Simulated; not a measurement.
# How many bands does the GW gap of ZnIF (1T monolayer (Janus)) need?, part 2 of 2

Aim: see how the G0W0 gap of ZnIF (1T monolayer (Janus)) on PBE moves with empty bands and screening cutoff, and what each rung costs.

G0W0 on PBE, plane waves, PAW. Known limits of the many-body steps: not at the basis limit; coarse mesh for a sheet; d shell near the gap, gap tends to lie low; no spin-orbit coupling.

So far. Step 5 (840 empty bands, screening to 105 eV): Against the run with 6×6×1 mesh, 457 empty bands, screening to 70 eV, the gap moves by +0.06 eV.

## (6) Changing the k mesh: 3×3×1 mesh, 212 empty bands, screening to 42 eV

Only the mesh changes. It samples the long-range screening, which converges on its own terms. Bands and cutoff differ from the step before, so it is read against an earlier run that matches them.

Contents of input.yaml:

```yaml
crystal:
  lattice:
    - [3.7535973276, 0.0, 0.0]
    - [-1.8767986638, 3.2507106413, 0.0]
    - [0.0, 0.0, 28.2]
  atoms:
    - { symbol: Zn, position: [0.0, 0.0, 0.5154609544] }
    - { symbol: F, position: [0.3333333333, 0.6666666667, 0.5444144043] }
    - { symbol: I, position: [0.6666666667, 0.3333333333, 0.4555855957] }
  periodic: [true, true, false]
kpoints:
  mp_grid: { grid: [3, 3, 1] }
hamiltonian:
  xc: pbe
scf:
  occupations: { method: fixed }
gw:
  n_empty_bands: 212
  ecut_chi: 42.0
  qp_bands: [v2, c2]
  qp_kpoints: band_edges
  screening: { model: contour_deformation }
```

On the command line:

```sh
dft run input.yaml --threads 4 --pin off --max-ram 13824MiB --backend cpu --events-out ev --progress --plain --runs-dir out
```

Numbers of over 12 decimals in the logs are rounded to 6 here.

The log of the run:

```text
[...]
Crystal: 3 atoms, lattice volume = 344.092 Å³
Basis set: ecut = 420 eV, 6779 PW (Γ)
Bands: 22, of which v1, the nominal top of the filled ones, is band 18 counted from 1 (17 counted from 0)
Symmetry: 6 space group operations
[...]
k-points: 3 of 9 (time reversal used)
[...]
0    19     -4.0321    -7.3169    -3.2615   -11.3626  0.7544    -3.1871    -3.2479  root
     0    20     -0.8171    -2.7261    -2.0427    -5.1404  0.8191    -0.4382    -0.4456  root
     1    17     -7.5234   -21.1875     3.2531   -17.1324  0.6857    -8.3716    -8.3254  root
     1    18     -6.1721   -19.9936     2.6229   -16.7262  0.7131    -6.8562    -6.8166  root
     1    19     -3.1408   -10.2148    -3.4522   -14.6441  0.7333    -2.0355    -2.1638  root ?
     1    20     -0.8519    -5.4252    -3.3634    -9.4337  0.7525    -0.1716    -0.2068  root
[key lines of the parts left out:]
SCF converged after 7 iterations
Free energy (F): -11640.617111 eV
Fermi energy:    -5.402267 eV
```

The job ended after 17 s (4 threads of Arm Neoverse V1, shared host; peak memory 1.5 GiB).

Numbers from this step:

* bands summed: 230
* plane waves in the screening matrix: 179
* G0W0 gap on the mesh: 2.695 eV
* k of the valence top: 0, 0, 0
* k of the conduction bottom: 0, 0, 0
* starting gap on the mesh: 1.370 eV
* least direct G0W0 gap on the computed points: 2.695 eV

Against the run with 6×6×1 mesh, 212 empty bands, screening to 42 eV, the gap moves by −0.53 eV, while the start moved by −0.04 eV.

## (7) Changing the k mesh: 9×9×1 mesh, 212 empty bands, screening to 42 eV

input.yaml, as its differences from that of step 6:

```diff
@@ -11,3 +11,3 @@
 kpoints:
-  mp_grid: { grid: [3, 3, 1] }
+  mp_grid: { grid: [9, 9, 1] }
 hamiltonian:
```

The log of the run:

```text
[...]
Crystal: 3 atoms, lattice volume = 344.092 Å³
Basis set: ecut = 420 eV, 6779 PW (Γ)
Bands: 22, of which v1, the nominal top of the filled ones, is band 18 counted from 1 (17 counted from 0)
Symmetry: 6 space group operations
[...]
k-points: 12 of 81 (time reversal used)
[...]
9    19     -2.9054   -10.5706    -3.0421   -15.0919  0.7805    -1.4063    -1.4263  root ?
[...]
11    17     -7.9920   -23.4280     3.9614   -18.2465  0.7050    -9.2816    -9.2121  root
    11    18     -6.9649   -21.6725     2.6297   -17.9599  0.7619    -8.1004    -8.0479  root
    11    19     -2.8367   -10.8705    -3.0520   -15.4343  0.7771    -1.3056    -1.3249  root
    11    20      0.0975    -6.4097    -3.2860   -10.7376  0.7917     1.1609     1.1392  root
[key lines of the parts left out:]
SCF converged after 8 iterations
Free energy (F): -11640.795452 eV
Fermi energy:    -5.468947 eV
```

Wall time 3.6 min (4 threads); peak memory 2 GiB.

This step gave:

```
bands summed                                 : 230
plane waves in the screening matrix          : 179
G0W0 gap on the mesh                         : 3.306 eV
k of the valence top                         : 0, 0, 0
k of the conduction bottom                   : 0, 0, 0
starting gap on the mesh                     : 1.417 eV
least direct G0W0 gap on the computed points : 3.306 eV
```

Against the run with 3×3×1 mesh, 212 empty bands, screening to 42 eV, the gap moves by +0.61 eV, while the start moved by +0.05 eV.

## (8) The runs together

Times are wall times on 4 threads of Arm Neoverse V1, shared host, good to a factor of about two.

| mesh | files | frequency | bands summed | cutoff (eV) | start (eV) | G0W0 (eV) | time | host memory (GiB) |
| --- | --- | --- | --- | --- | --- | --- | --- | --- |
| 6×6×1 | default PAW | contour deformation | 93 | 21 | 1.414 | 3.183 | 20 s | 0.93 |
| 6×6×1 | default PAW | contour deformation | 230 | 42 | 1.414 | 3.228 | 63 s | 2.0 |
| 6×6×1 | default PAW | contour deformation | 475 | 70 | 1.414 | 3.324 | 5 min | 4.7 |
| 6×6×1 | default PAW | contour deformation | 858 | 105 | 1.414 | 3.383 | 20 min | 9.8 |
| 3×3×1 | default PAW | contour deformation | 230 | 42 | 1.370 | 2.695 | 17 s | 1.5 |
| 9×9×1 | default PAW | contour deformation | 230 | 42 | 1.417 | 3.306 | 3.6 min | 2.0 |

The parts of the quasiparticle energy at the two band edges (eV; QP = start + Σx + Σc − Vxc):

| run | edge | start | Σx | Σc | Vxc | Z | QP |
| --- | --- | --- | --- | --- | --- | --- | --- |
| 93 bands | valence top | -5.46 | -19.21 | 2.07 | -16.65 | 0.78 | -5.95 |
| 93 bands | conduction bottom | -4.05 | -7.34 | -2.76 | -11.38 | 0.81 | -2.77 |
| 230 bands | valence top | -5.46 | -19.21 | 1.84 | -16.65 | 0.77 | -6.19 |
| 230 bands | conduction bottom | -4.05 | -7.34 | -2.94 | -11.38 | 0.80 | -2.96 |
| 475 bands | valence top | -5.46 | -19.21 | 1.59 | -16.66 | 0.77 | -6.44 |
| 475 bands | conduction bottom | -4.05 | -7.34 | -3.10 | -11.38 | 0.80 | -3.11 |
| 858 bands | valence top | -5.46 | -19.21 | 1.41 | -16.65 | 0.77 | -6.61 |
| 858 bands | conduction bottom | -4.05 | -7.34 | -3.21 | -11.38 | 0.80 | -3.23 |

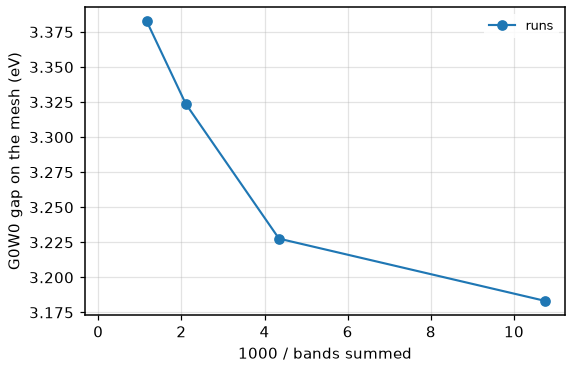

The gap against one over the number of bands.

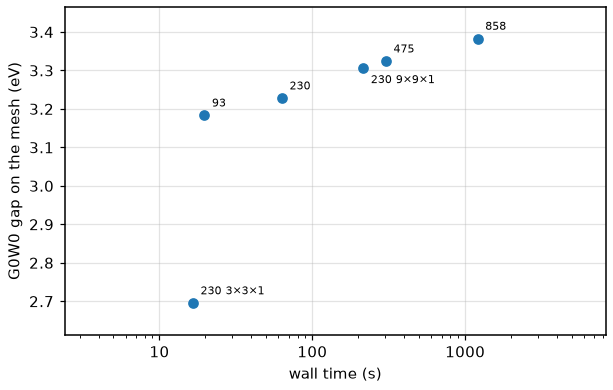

Result against wall time.

## (9) Summary of results

```
93 bands, 21 eV   : 3.183 eV
230 bands, 42 eV  : 3.228 eV
475 bands, 70 eV  : 3.324 eV
858 bands, 105 eV : 3.383 eV
mesh and start    : 6×6×1, PBE
```

In words: From 93 to 858 bands the gap moves by +0.20 eV while the time grows 61-fold. Σc changes by −0.66 eV at the valence top and −0.46 eV at the conduction bottom, so the levels themselves move more than the gap between them. On the 3×3×1 mesh in place of 6×6×1 the gap differs by −0.53 eV, of which −0.04 eV is already in the start. On the 9×9×1 mesh in place of 6×6×1 the gap differs by +0.08 eV, of which +0.003 eV is already in the start. The mesh in the plane is coarse for a sheet; gap and any exciton binding can still move on denser ones. A d shell, filled or nearly so, lies near the gap. One-shot GW converges very slowly in bands there, not always from below, and on a semilocal start the gap tends to come out low; starts rich in exact exchange can overshoot instead. The many-body steps are scalar-relativistic: spin-orbit coupling is not in them. The program marks a band-edge row as in doubt, so the gap is less sure than its digits.

[Paths, hosts, dates, memory and timing lines, banners, echoed tables and standing remarks are left out of the program output.]

[Logs are printed without paths, hosts, clocks, repeated set-up lines and the standing remarks that a program may print on its own settings, such as how far it seeks lower states.]

[Runs of the session that timed out or met a known fault of the program may be left out.]

[Cells called generated may have been cut or substituted from an entry of the Crystallography Open Database or the Materials Project.]

[Hosts, paths, dates, database ids (printed as entryN), source tags and the programs' standing remarks are cut or masked in the printed files.]
